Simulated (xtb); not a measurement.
# Run report: C3H7FSi, energy and gradient calculation

C3H7FSi, SMILES CC=C(F)[SiH3], computed with GFN1-xTB (xtb 6.7.1).

The geometry was optimised with GFN2-xTB.

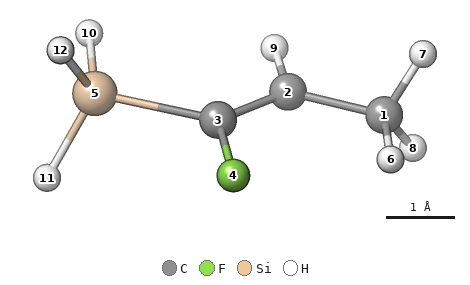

*The structure (ball-and-stick view, seen at a tilt; atoms are numbered from 1 in the order of the input).*

Bond lengths as drawn: C–C 1.33 to 1.49 Å, C–F 1.37 Å, C–H 1.08 to 1.09 Å, C–Si 1.89 Å and H–Si 1.46 Å.

Input (mol.coord):
```
$coord
     -3.618547738918     -0.756585869064      1.458900693555  c
     -0.987077654211      0.186308098627      1.102938652638  c
      0.501000410709     -0.290987587574     -0.859381301065  c
     -0.415775652214     -1.782773295150     -2.759810834461  f
      3.841648805191      0.831634452378     -1.437248211619  si
     -4.197522028981     -1.928675269780     -0.125453248236  h
     -4.920077709993      0.830880451654      1.630623885952  h
     -3.744826797470     -1.859662471709      3.193555892394  h
     -0.225965891078      1.368018095044      2.582426022595  h
      4.545747531144      2.409782533575      0.718313245862  h
      5.484134502028     -1.383062204722     -1.643277492083  h
      3.882773025115      2.270997267530     -3.797338507021  h
$end
```

Hardware: 1 thread of Arm Neoverse V1, 24 GiB of memory available, shared host.

Command:
```bash
xtb mol.coord --grad --gfn 1 --json > xtb.out 2> xtb.err
```

The program's output:
```
* xtb version 6.7.1
   ID    Z sym.   atoms
    1    6 c      1-3
    2    9 f      4
    3   14 si     5
    4    1 h      6-12

           -------------------------------------------------
          |                Calculation Setup                |
           -------------------------------------------------

          program call               : xtb mol.coord --grad --gfn 1 --json
          coordinate file            : mol.coord
          omp threads                :                     1

           -------------------------------------------------
          |                 G F N 1 - x T B                 |
           -------------------------------------------------

      * Hamiltonian:
        H0-scaling (s, p, d)           1.850000    2.250000    2.000000
        zeta-weighting                 0.000000
      * Dispersion:
        s8                             2.400000
        a1                             0.630000
        a2                             5.000000
        s9                             0.000000
      * Repulsion:
        kExp                           1.500000
        rExp                           1.000000
      * Coulomb:
        alpha                          2.000000
        third order                    atomic
        anisotropic                    false
      * Halogen bond correction:
        rad-scale                      1.300000
        damping                        0.440000

          ...................................................
          :                      SETUP                      :
          :.................................................:
          :  # basis functions                  40          :
          :  # atomic orbitals                  39          :
          :  # shells                           25          :
          :  # electrons                        30          :
          :  # halogen bonds                     0          :
          :  max. iterations                   250          :
          :  Hamiltonian                  GFN1-xTB          :
          :  restarted?                      false          :
          :  GBSA solvation                  false          :
          :  PC potential                    false          :
          :  electronic temp.          300.0000000     K    :
          :  accuracy                    1.0000000          :
          :  -> integral cutoff          0.2500000E+02      :
          :  -> integral neglect         0.1000000E-07      :
          :  -> SCF convergence          0.1000000E-05 Eh   :
          :  -> wf. convergence          0.2000000E-04 e    :
          :  Broyden damping             0.4000000          :
          :  net charge                          0          :
          :  unpaired electrons                  0          :
          ...................................................

 iter      E             dE          RMSdq      gap      omega  full diag
   1    -17.2284385 -0.172284E+02  0.729E+00    4.35       0.0  T
   2    -17.2641945 -0.357560E-01  0.439E+00    4.49       1.0  T
   3    -17.2632083  0.986158E-03  0.868E-01    4.44       1.0  T
   4    -17.2667460 -0.353766E-02  0.197E-01    4.49       1.0  T
   5    -17.2669764 -0.230483E-03  0.462E-02    4.49       1.0  T
   6    -17.2669956 -0.192117E-04  0.648E-03    4.48       4.5  T
   7    -17.2669958 -0.152449E-06  0.182E-03    4.48      15.8  T
   8    -17.2669958 -0.899870E-08  0.284E-04    4.48     101.6  T
   9    -17.2669958 -0.539522E-09  0.586E-05    4.48     492.3  T
  10    -17.2669958 -0.954969E-11  0.698E-06    4.48    4135.4  T

   *** convergence criteria satisfied after 10 iterations ***

         #    Occupation            Energy/Eh            Energy/eV
      -------------------------------------------------------------
         1        2.0000           -0.8398575             -22.8537
       ...           ...                  ...                  ...
         9        2.0000           -0.5345285             -14.5453
        10        2.0000           -0.5265496             -14.3281
        11        2.0000           -0.4985127             -13.5652
        12        2.0000           -0.4817829             -13.1100
        13        2.0000           -0.4805267             -13.0758
        14        2.0000           -0.4491669             -12.2225
        15        2.0000           -0.4356687             -11.8551 (HOMO)
        16                         -0.2709325              -7.3724 (LUMO)
        17                         -0.2070220              -5.6334
        18                         -0.1903593              -5.1799
        19                         -0.1780544              -4.8451
        20                         -0.1416826              -3.8554
       ...                                ...                  ...
        39                          1.3207366              35.9391
      -------------------------------------------------------------
                  HL-Gap            0.1647363 Eh            4.4827 eV
             Fermi-level           -0.3533006 Eh           -9.6138 eV

 SCC (total)                   0 d,  0 h,  0 min,  0.009 sec
 SCC setup                      ...        0 min,  0.000 sec (  0.946%)
 Dispersion                     ...        0 min,  0.000 sec (  0.430%)
 classical contributions        ...        0 min,  0.000 sec (  0.111%)
 integral evaluation            ...        0 min,  0.002 sec ( 21.499%)
 iterations                     ...        0 min,  0.003 sec ( 33.552%)
 molecular gradient             ...        0 min,  0.004 sec ( 41.620%)
 printout                       ...        0 min,  0.000 sec (  1.699%)

         :::::::::::::::::::::::::::::::::::::::::::::::::::::
         ::                     SUMMARY                     ::
         :::::::::::::::::::::::::::::::::::::::::::::::::::::
         :: total energy             -17.092846779656 Eh    ::
         :: gradient norm              0.020995899783 Eh/a0 ::
         :: HOMO-LUMO gap              4.482701756856 eV    ::
         ::.................................................::
         :: SCC energy               -17.266995810641 Eh    ::
         :: -> electrostatic           0.019898676497 Eh    ::
         :: repulsion energy           0.177896966507 Eh    ::
         :: dispersion energy         -0.003747935521 Eh    ::
         :: halogen bond corr.         0.000000000000 Eh    ::
         :: add. restraining           0.000000000000 Eh    ::
         :: total charge              -0.000000000000 e     ::
         :::::::::::::::::::::::::::::::::::::::::::::::::::::

           -------------------------------------------------
          |                Property Printout                |
           -------------------------------------------------

    * Orbital Energies and Occupations

         #    Occupation            Energy/Eh            Energy/eV
      -------------------------------------------------------------
         1        2.0000           -0.8398575             -22.8537
       ...           ...                  ...                  ...
         3        2.0000           -0.6544240             -17.8078
         4        2.0000           -0.6304322             -17.1549
         5        2.0000           -0.6010530             -16.3555
         6        2.0000           -0.5669845             -15.4284
         7        2.0000           -0.5577793             -15.1779
         8        2.0000           -0.5432067             -14.7814
         9        2.0000           -0.5345285             -14.5453
        10        2.0000           -0.5265496             -14.3281
        11        2.0000           -0.4985127             -13.5652
        12        2.0000           -0.4817829             -13.1100
        13        2.0000           -0.4805267             -13.0758
        14        2.0000           -0.4491669             -12.2225
        15        2.0000           -0.4356687             -11.8551 (HOMO)
        16                         -0.2709325              -7.3724 (LUMO)
        17                         -0.2070220              -5.6334
        18                         -0.1903593              -5.1799
        19                         -0.1780544              -4.8451
        20                         -0.1416826              -3.8554
        21                         -0.1235613              -3.3623
        22                         -0.0893600              -2.4316
        23                         -0.0711270              -1.9355
        24                         -0.0691681              -1.8822
        25                         -0.0668072              -1.8179
        26                         -0.0587456              -1.5985
       ...                                ...                  ...
        39                          1.3207366              35.9391
      -------------------------------------------------------------
                  HL-Gap            0.1647363 Eh            4.4827 eV
             Fermi-level           -0.3533006 Eh           -9.6138 eV

  Mulliken/CM5 charges         n(s)   n(p)   n(d)
     1     -0.07444 -0.22068   1.000  3.075  0.000
     2     -0.03481 -0.09066   1.071  2.964  0.000
     3      0.13588  0.17946   1.093  2.771  0.000
     4     -0.26167 -0.28247   1.831  5.431  0.000
     5      0.25384 -0.03868   1.315  1.911  0.520
     6      0.05006  0.10440   0.950  0.000  0.000
     7      0.04086  0.09265   0.959  0.000  0.000
     8      0.04075  0.09257   0.959  0.000  0.000
     9      0.03790  0.09620   0.962  0.000  0.000
    10     -0.07137  0.01403   1.071  0.000  0.000
    11     -0.05861  0.02647   1.059  0.000  0.000
    12     -0.05840  0.02671   1.058  0.000  0.000

Wiberg/Mayer (AO) data.
largest (>0.10) Wiberg bond orders for each atom

 ---------------------------------------------------------------------------
     #   Z sym  total        # sym  WBO       # sym  WBO       # sym  WBO
 ---------------------------------------------------------------------------
     1   6      3.996 --     2      1.034     6      0.984     8      0.970
                             7      0.970
     2   6      3.993 --     3      1.784     1      1.034     9      0.961
                             5      0.118
     3   6      3.804 --     2      1.784     5      1.015     4      0.897
     4   9      1.085 --     3      0.897
     5  14      4.039 --     3      1.015    10      0.932    12      0.931
                            11      0.931     2      0.118
     6   1      1.004 --     1      0.984
     7   1      1.005 --     1      0.970
     8   1      1.005 --     1      0.970
     9   1      1.003 --     2      0.961
    10   1      0.989 --     5      0.932
    11   1      0.991 --     5      0.931
    12   1      0.991 --     5      0.931
 ---------------------------------------------------------------------------

Topologies differ in total number of bonds
Writing topology from bond orders to xtbtopo.mol

 dipole moment from electron density (au)
     X       Y       Z
  -0.0767   0.3617   0.6879  total (Debye):    1.985

           -------------------------------------------------
          | TOTAL ENERGY              -17.092846779656 Eh   |
          | GRADIENT NORM               0.020995899783 Eh/α |
          | HOMO-LUMO GAP               4.482701756856 eV   |
           -------------------------------------------------

------------------------------------------------------------------------
------------------------------------------------------------------------
 total:
 *  cpu-time:     0 d,  0 h,  0 min,  0.015 sec
 * ratio c/w:     1.000 speedup
 SCF:
 *  cpu-time:     0 d,  0 h,  0 min,  0.009 sec
 * ratio c/w:     1.000 speedup
```

Standard error:
```
normal termination of xtb
```

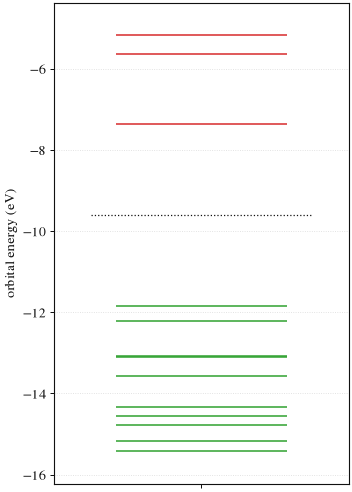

*Orbital energies near the frontier; the dotted line parts filled from empty levels, and levels within 0.02 eV of each other stand side by side.*

Highest filled −11.86 eV, lowest empty −7.37 eV, 4.49 eV apart.

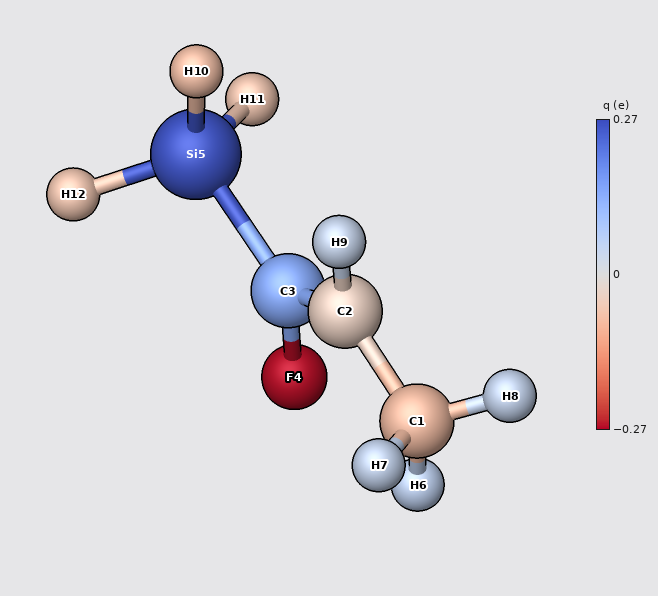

*Mulliken charges, as the colour of each atom (ball-and-stick view, seen at a tilt; atoms are numbered from 1 in the order of the input).*

By element: C −0.07 to +0.14, F −0.26, Si +0.25 and H −0.07 to +0.05 e.

Summary:

```json
{"quantity": "outcome", "value": "converged"}
{"quantity": "electrons treated", "value": "30"}
{"quantity": "total energy", "value": "−17.092847 hartree"}
{"quantity": "dispersion energy", "value": "−0.003748 hartree"}
{"quantity": "basis functions", "value": "40"}
{"quantity": "largest force", "value": "0.827 eV/Å"}
{"quantity": "HOMO", "value": "−11.86 eV"}
{"quantity": "LUMO", "value": "−7.37 eV"}
{"quantity": "dipole moment", "value": "1.98 D"}
{"quantity": "peak memory", "value": "0.074 GiB"}
```
